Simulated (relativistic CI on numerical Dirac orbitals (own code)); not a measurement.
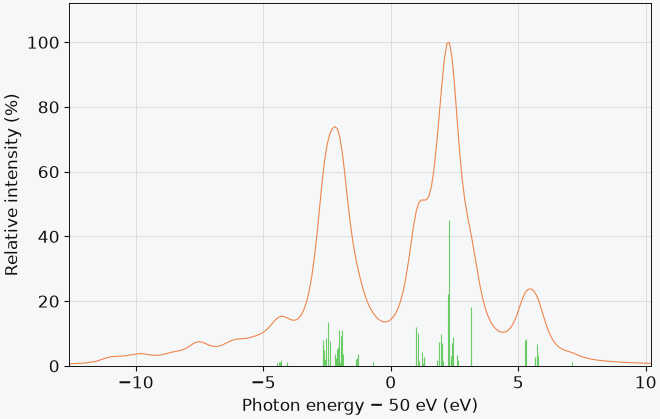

M₂,₃ X-ray absorption of V³⁺ (vanadium, Z = 23), [Ar] 3d², in a field of D3d symmetry with 10Dq = 16,450, Dσ = −1,200, Dτ = −390 cm⁻¹. Sticks are the strongest transitions, on a scale of their own. Multiplet model: relativistic Dirac–Coulomb–Breit theory, one configuration a step, Slater integrals scaled by 0.7, 300 K, Voigt broadening (Lorentzian 0.8 eV, Gaussian 0.3 eV full widths), computed with a radial Dirac CI code.

**Give the peaks, the centroid and the ground-state spin.**

The main maxima lie at 42.5 eV (7), 45.7 eV (15), 47.8 eV (74), 52.3 eV (100) and 55.5 eV (24), heights in % of the largest; the centroid is at 50.1 eV. The ground state has S = 1.00.

Caveat: free-ion energies, so absolute edge positions are off by a few eV from solids; core and valence shell share one n, so the strongest features autoionise and are far broader and can lie several eV off in experiment.
